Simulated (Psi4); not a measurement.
## SnBr2: single-point calculation

SnBr2, computed with MP2/def2-QZVPP, RHF, core potentials def2 (Psi4 1.11).

The geometry was optimised with PBE0/def2-TZVP.

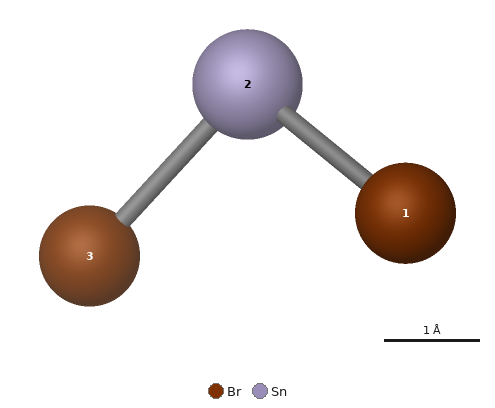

**Figure 1.** The input geometry (ball-and-stick view, seen at a tilt; atoms are numbered from 1 in the order of the input). Sticks mark near contacts. Bond lengths as drawn: Br–Sn 2.52 Å.

Input (calc.inp):
```
memory 3300 MB

molecule {
  Br
  Sn 1 2.519336
  Br 2 2.519343 1 99.67572
  symmetry c1
}

set {
  basis           def2-QZVPP
  scf_type        df
  num_frozen_docc 22
}

energy_value, wavefunction = energy('mp2', return_wfn=True)
print_variables()
```

Hardware: 2 threads of AMD EPYC (Zen 3), 189 GiB of memory available, shared host.

Launch command:
```bash
psi4 -n 2 calc.inp calc.out
```

The program's output:
```
Psi4 1.11 release

   => Loading Basis Set <=

    Name: DEF2-QZVPP
    Role: ORBITAL
    Keyword: BASIS

    !!!  WARNING: ECP capability is in beta. Please check occupations closely.  !!!

         ---------------------------------------------------------
                                   SCF
                              RHF Reference
                        2 Threads,   3147 MiB Core
         ---------------------------------------------------------

  ==> Geometry <==

    Molecular point group: c1
    Full point group: Cs

    Geometry (in Angstrom), charge = 0, multiplicity = 1:

       Center              X                  Y                   Z               Mass
    ------------   -----------------  -----------------  -----------------  -----------------
         BR          -0.705677476402     1.923793139181     0.000000000000    78.918337600000
         SN          -0.705677476402    -0.595542860819     0.000000000000   119.902201630000
         BR           1.777827316786    -1.018973013102     0.000000000000    78.918337600000

  Running in c1 symmetry.

  Rotational constants: A =      0.09371  B =      0.02881  C =      0.02204 [cm^-1]
  Rotational constants: A =   2809.24409  B =    863.76657  C =    660.63820 [MHz]
  Nuclear repulsion =  491.816074078003339

  Charge       = 0
  Multiplicity = 1
  Electrons    = 92
  Nalpha       = 46
  Nbeta        = 46

  ==> Algorithm <==

  SCF Algorithm Type is DF.
  DIIS enabled.
  MOM disabled.
  Fractional occupation disabled.
  Guess Type is SAD.
  Energy threshold   = 1.00e-08
  Density threshold  = 1.00e-08
  Integral threshold = 1.00e-12

  ==> Primary Basis <==

  Basis Set: DEF2-QZVPP
    Blend: DEF2-QZVPP
    Number of shells: 76
    Number of basis functions: 260
    Number of Cartesian functions: 326
    Spherical Harmonics?: true
    Max angular momentum: 4

  Core potential: DEF2-QZVPP
    Number of shells: 4
    Number of ECP primitives: 18
    Number of ECP core electrons: 28
    Max angular momentum: 3

   => Loading Basis Set <=

    Name: (DEF2-QZVPP AUX)
    Role: JKFIT
    Keyword: DF_BASIS_SCF

  ==> Integral Setup <==

  DFHelper Memory: AOs need 0.363 GiB; user supplied 2.305 GiB.
  SCF_SUBTYPE=INCORE selected. In-core MEM_DF algorithm will be used.
  Using in-core AOs.

  ==> MemDFJK: Density-Fitted J/K Matrices <==

    J tasked:                   Yes
    K tasked:                   Yes
    wK tasked:                   No
    Memory [MiB]:              2360
    Algorithm:                 Core
    Schwarz Cutoff:           1E-12
    Mask sparsity (%):       9.7071
    Fitting Condition:        1E-10

   => Auxiliary Basis Set <=

  Basis Set: (DEF2-QZVPP AUX)
    Blend: DEF2-UNIVERSAL-JKFIT
    Number of shells: 166
    Number of basis functions: 750
    Number of Cartesian functions: 1051
    Spherical Harmonics?: true
    Max angular momentum: 5

  Minimum eigenvalue in the overlap matrix is 5.0819746977E-04.
  Reciprocal condition number of the overlap matrix is 9.0185019937E-05.
    Using symmetric orthogonalization.

  ==> Pre-Iterations <==

  SCF Guess: Superposition of Atomic Densities via on-the-fly atomic UHF (no occupation information).

   -------------------------
    Irrep   Nso     Nmo
   -------------------------
     A        260     260
   -------------------------
    Total     260     260
   -------------------------

  ==> Iterations <==

                           Total Energy        Delta E     RMS |[F,P]|

   @DF-RHF iter SAD: -5353.34806473350181   -5.35335e+03   0.00000e+00
   @DF-RHF iter   1: -5357.75376313631477   -4.40570e+00   9.57571e-03 DIIS/ADIIS
   @DF-RHF iter   2: -5358.16293622400099   -4.09173e-01   6.44389e-03 DIIS/ADIIS
   @DF-RHF iter   3: -5358.41173303555206   -2.48797e-01   2.25783e-04 DIIS/ADIIS
   @DF-RHF iter   4: -5358.41266733385783   -9.34298e-04   7.01294e-05 DIIS
   @DF-RHF iter   5: -5358.41286552516249   -1.98191e-04   2.07325e-05 DIIS
   @DF-RHF iter   6: -5358.41291345427180   -4.79291e-05   7.20836e-06 DIIS
   @DF-RHF iter   7: -5358.41292129198337   -7.83771e-06   2.37207e-06 DIIS
   @DF-RHF iter   8: -5358.41292175746821   -4.65485e-07   8.30995e-07 DIIS
   @DF-RHF iter   9: -5358.41292181881090   -6.13427e-08   2.16384e-07 DIIS
   @DF-RHF iter  10: -5358.41292182513826   -6.32735e-09   5.28507e-08 DIIS
   @DF-RHF iter  11: -5358.41292182538382   -2.45564e-10   1.76208e-08 DIIS
   @DF-RHF iter  12: -5358.41292182541292   -2.91038e-11   5.87906e-09 DIIS
  Energy and wave function converged.

  ==> Post-Iterations <==

    Orbital Energies [Eh]
    ---------------------

    Doubly Occupied:

       1A   -490.009723     2A   -490.009722     3A    -65.150334
       4A    -65.150333     5A    -58.505191     6A    -58.505190
       7A    -58.504793     8A    -58.504792     9A    -58.504627
      10A    -58.504626    11A     -9.822866    12A     -9.822863
      13A     -7.431881    14A     -7.431879    15A     -7.429544
      16A     -7.429543    17A     -7.428790    18A     -7.428789
      19A     -5.924923    20A     -4.115266    21A     -4.110520
      22A     -4.108181    23A     -3.174249    24A     -3.174247
      25A     -3.173294    26A     -3.173290    27A     -3.172285
      28A     -3.172279    29A     -3.169404    30A     -3.169399
      31A     -3.169335    32A     -3.169330    33A     -1.382262
      34A     -1.379418    35A     -1.376534    36A     -1.376508
      37A     -1.371118    38A     -1.000435    39A     -0.982194
      40A     -0.607245    41A     -0.465038    42A     -0.442184
      43A     -0.433170    44A     -0.413858    45A     -0.403985
      46A     -0.362583

    Virtual:

      47A     -0.020890    48A      0.052165    49A      0.054787
      50A      0.108135    51A      0.111271    52A      0.138048
      53A      0.143531    54A      0.193993    55A      0.203386
      56A      0.214741    57A      0.219164    58A      0.256188
      59A      0.285812    60A      0.295378    61A      0.303940
      62A      0.307938    63A      0.324581    64A      0.343920
      65A      0.436240    66A      0.438308    67A      0.454186
      68A      0.461772    69A      0.468917    70A      0.486733
      71A      0.493301    72A      0.517505    73A      0.523432
      74A      0.571144    75A      0.580463    76A      0.583512
      77A      0.605805    78A      0.654325    79A      0.663237
      80A      0.667928    81A      0.671628    82A      0.686032
      83A      0.699282    84A      0.725905    85A      0.753631
      86A      0.775381    87A      0.814208    88A      0.847604
      89A      0.851052    90A      0.851402    91A      1.002554
      92A      1.021312    93A      1.184693    94A      1.187399
      95A      1.193710    96A      1.199713    97A      1.205175
      98A      1.215224    99A      1.224677   100A      1.243217
     101A      1.246599   102A      1.254058   103A      1.263649
     104A      1.291429   105A      1.298775   106A      1.311591
     107A      1.337866   108A      1.339412   109A      1.366207
     110A      1.403001   111A      1.436364   112A      1.459510
     113A      1.479092   114A      1.485693   115A      1.499959
     116A      1.509182   117A      1.512721   118A      1.635159
     119A      1.657683   120A      1.694989   121A      1.702685
     122A      1.707781   123A      1.716483   124A      1.748045
     125A      1.756642   126A      1.783702   127A      1.803722
     128A      1.820007   129A      1.826340   130A      1.870138
     131A      1.877918   132A      1.894785   133A      1.934541
     134A      1.957717   135A      1.963264   136A      1.971266
     137A      1.975864   138A      1.998331   139A      2.061147
     140A      2.099072   141A      2.226149   142A      2.229369
     143A      2.233669   144A      2.240515   145A      2.323121
     146A      2.327442   147A      2.546445   148A      2.756730
     149A      2.762653   150A      2.982252   151A      2.989573
     152A      2.994015   153A      2.994055   154A      3.001437
     155A      3.007321   156A      3.010353   157A      3.011943
     158A      3.013504   159A      3.014318   160A      3.014758
     161A      3.020682   162A      3.020750   163A      3.020758
     164A      3.021534   165A      3.022439   166A      3.029698
     167A      3.032190   168A      3.038831   169A      3.045152
     170A      3.060114   171A      3.063587   172A      3.148146
     173A      3.151834   174A      3.189090   175A      3.190611
     176A      3.202795   177A      3.209552   178A      3.222645
     179A      3.280147   180A      3.285628   181A      3.336636
     182A      3.348373   183A      3.549751   184A      3.614161
     185A      3.644822   186A      3.705797   187A      3.960865
     188A      4.139136   189A      4.357596   190A      4.373217
     191A      4.380399   192A      4.407015   193A      4.831758
     194A      4.874975   195A      5.487791   196A      5.492425
     197A      5.498109   198A      5.518437   199A      5.620383
     200A      5.633070   201A      5.649651   202A      5.669772
     203A      5.775764   204A      5.817769   205A      8.445262
     206A      8.475678   207A      9.815029   208A      9.832871
     209A      9.834285   210A      9.848092   211A      9.853089
     212A      9.997906   213A     10.016240   214A     10.016544
     215A     10.019298   216A     10.020014   217A     10.029607
     218A     10.035957   219A     10.046695   220A     10.049362
     221A     10.049883   222A     10.103366   223A     10.103899
     224A     10.106656   225A     10.124100   226A     10.175218
     227A     10.198679   228A     12.691342   229A     14.455313
     230A     14.468656   231A     14.476643   232A     14.487641
     233A     14.798226   234A     14.853355   235A     30.034237
     236A     30.049503   237A     35.182158   238A     35.272123
     239A     35.325862   240A     35.583132   241A     35.583421
     242A     35.584301   243A     35.584621   244A     35.589518
     245A     35.595836   246A     35.596740   247A     35.599709
     248A     35.623984   249A     35.625551   250A     35.625594
     251A     35.637244   252A     35.653030   253A     35.659720
     254A     72.848921   255A     96.559584   256A     96.575282
     257A    325.087728   258A    325.103883   259A   1827.922348
     260A   1827.952569

    Final Occupation by Irrep:
              A
    DOCC [    46 ]
    NA   [    46 ]
    NB   [    46 ]

  @DF-RHF Final Energy: -5358.41292182541292

   => Energetics <=

    Nuclear Repulsion Energy =            491.8160740780033393
    One-Electron Energy =               -8525.3619510725111468
    Two-Electron Energy =                2675.1329551690960216
    Total Energy =                      -5358.4129218254120133

Computation Completed

Properties will be evaluated at   0.000000,   0.000000,   0.000000 [a0]

Properties computed using the SCF density matrix

 Multipole Moments:

 ------------------------------------------------------------------------------------
     Multipole            Electronic (a.u.)      Nuclear  (a.u.)        Total (a.u.)
 ------------------------------------------------------------------------------------

 L = 1.  Multiply by 2.5417464519 to convert [e a0] to [Debye]
 Dipole X            :        -42.5537524           41.5746171           -0.9791353
 Dipole Y            :        -35.9123981           35.0860942           -0.8263039
 Dipole Z            :          0.0000004            0.0000000            0.0000004
 Magnitude           :                                                    1.2812041

 ------------------------------------------------------------------------------------

	total time  =         39 seconds =       0.65 minutes

  //>>>>>>>>>>>>>>>>>>>>>>>>>>>>>>>>>>>//
  //               DFMP2               //
  //<<<<<<<<<<<<<<<<<<<<<<<<<<<<<<<<<<<//

   => Loading Basis Set <=

    Name: (DEF2-QZVPP AUX)
    Role: RIFIT
    Keyword: DF_BASIS_MP2

	 --------------------------------------------------------
	                          DF-MP2
	      2nd-Order Density-Fitted Moller-Plesset Theory
	              RMP2 Wavefunction,   2 Threads

	 --------------------------------------------------------

   => Auxiliary Basis Set <=

  Basis Set: (DEF2-QZVPP AUX)
    Blend: DEF2-QZVPP-RI
    Number of shells: 166
    Number of basis functions: 872
    Number of Cartesian functions: 1311
    Spherical Harmonics?: true
    Max angular momentum: 6

	 --------------------------------------------------------
	                 NBF =   260, NAUX =   872
	 --------------------------------------------------------
	   CLASS    FOCC     OCC    AOCC    AVIR     VIR    FVIR
	   PAIRS      22      46      24     214     214       0
	 --------------------------------------------------------

	-----------------------------------------------------------
	 ==================> DF-MP2 Energies <====================
	-----------------------------------------------------------
	 Reference Energy          =   -5358.4129218254129228 [Eh]
	 Singles Energy            =      -0.0000000000000000 [Eh]
	 Same-Spin Energy          =      -0.5997109096056191 [Eh]
	 Opposite-Spin Energy      =      -1.0953702748433214 [Eh]
	 Correlation Energy        =      -1.6950811844489406 [Eh]
	 Total Energy              =   -5360.1080030098619318 [Eh]
	-----------------------------------------------------------
	 ================> DF-SCS-MP2 Energies <==================
	-----------------------------------------------------------
	 SCS Same-Spin Scale       =       0.3333333333333333 [-]
	 SCS Opposite-Spin Scale   =       1.2000000000000000 [-]
	 SCS Same-Spin Energy      =      -0.1999036365352064 [Eh]
	 SCS Opposite-Spin Energy  =      -1.3144443298119857 [Eh]
	 SCS Correlation Energy    =      -1.5143479663471919 [Eh]
	 SCS Total Energy          =   -5359.9272697917604091 [Eh]
	-----------------------------------------------------------

	total time  =          9 seconds =       0.15 minutes

  Variable Map:
  ----------------------------------------------------------------------------
  "CURRENT CORRELATION ENERGY"           =>      -1.695081184449
  "CURRENT ENERGY"                       =>   -5360.108003009862
  "CURRENT REFERENCE ENERGY"             =>   -5358.412921825413
  "CUSTOM SCS-MP2 CORRELATION ENERGY"    =>      -1.514347966347
  "CUSTOM SCS-MP2 TOTAL ENERGY"          =>   -5359.927269791760
  "DD SOLVATION ENERGY"                  =>       0.000000000000
  "HF KINETIC ENERGY"                    =>    5227.787441765444
  "HF POTENTIAL ENERGY"                  =>  -10586.200363590855
  "HF TOTAL ENERGY"                      =>   -5358.412921825412
  "HF VIRIAL RATIO"                      =>       2.024986761898
  "MP2 CORRELATION ENERGY"               =>      -1.695081184449
  "MP2 DOUBLES ENERGY"                   =>      -1.695081184449
  "MP2 OPPOSITE-SPIN CORRELATION ENERGY" =>      -1.095370274843
  "MP2 SAME-SPIN CORRELATION ENERGY"     =>      -0.599710909606
  "MP2 SINGLES ENERGY"                   =>      -0.000000000000
  "MP2 TOTAL ENERGY"                     =>   -5360.108003009862
  "NUCLEAR REPULSION ENERGY"             =>     491.816074078003
  "ONE-ELECTRON ENERGY"                  =>   -8525.361951072511
  "PCM POLARIZATION ENERGY"              =>       0.000000000000
  "PE ENERGY"                            =>       0.000000000000
  "SCF ITERATION ENERGY"                 =>   -5358.412921825413
  "SCF ITERATIONS"                       =>      12.000000000000
  "SCF TOTAL ENERGY"                     =>   -5358.412921825413
  "SCS-MP2 CORRELATION ENERGY"           =>      -1.514347966347
  "SCS-MP2 TOTAL ENERGY"                 =>   -5359.927269791760
  "TWO-ELECTRON ENERGY"                  =>    2675.132955169096

  Array Variable Map:
  ----------------------------------------------------------------------------
  "CURRENT DIPOLE"                       =>      -0.979135275512 ... 0.000000371397 1 by 3
  "SCF DIPOLE"                           =>      -0.979135275512 ... 0.000000371397 1 by 3
  "SCF TOTAL ENERGIES"                   =>   -5353.348064733502 ... -5358.412921825413 1 by 13

    Psi4 run time: 0:00:48.31
```

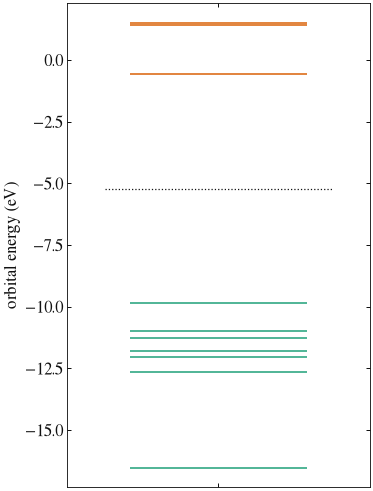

**Figure 2.** Orbital energies near the frontier (SCF reference); the dotted line parts filled from empty levels, and levels within 0.02 eV of each other stand side by side. Highest filled −9.87 eV, lowest empty −0.57 eV, 9.30 eV apart.

Key numbers:

- outcome: converged
- total energy: −5360.108003 hartree
- SCF energy: −5358.412922 hartree
- MP2 energy: −5360.108003 hartree
- correlation energy: −1.695081 hartree
- basis functions: 260
- HOMO of the SCF reference: −9.87 eV
- LUMO of the SCF reference: −0.57 eV
- wall time: 51 s (CPU time 67 s)
- peak memory: 0.84 GiB
